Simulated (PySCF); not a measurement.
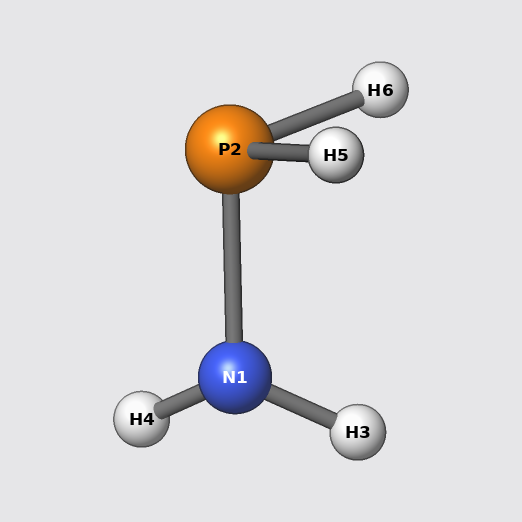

Computed geometry: GFN2-xTB optimisation. No frequency run is at hand to confirm it as a minimum. Properties computed with B3LYP/pcJ-1 indirect spin-spin coupling, non-relativistic, gas phase (PySCF 2.14.0). Isotopes: 1H, 15N, 31P.

Give the spin–spin coupling constants of these pairs, with the number of bonds between them: N1/H3, P2/H6, P2/H5, N1/H6, H3/H4, H4/H6, H4/H5.

```
  pair  bonds apart  J (Hz)
N1, H3            1   −73.7
P2, H6            1   166.1
P2, H5            1   219.0
N1, H6            2    −3.1
H3, H4            2    −4.7
H4, H6            3    −2.2
H4, H5            3    15.4
```

The geometry is semi-empirical. Around P such bond lengths and angles can be off by a tenth of an ångström or more and by several degrees, and values that hang on the shape move with them.

Timing: the B3LYP/pcJ-1 indirect spin-spin coupling run behind this (6 atoms in its input) needed 2.9 s on one thread (processor not recorded).
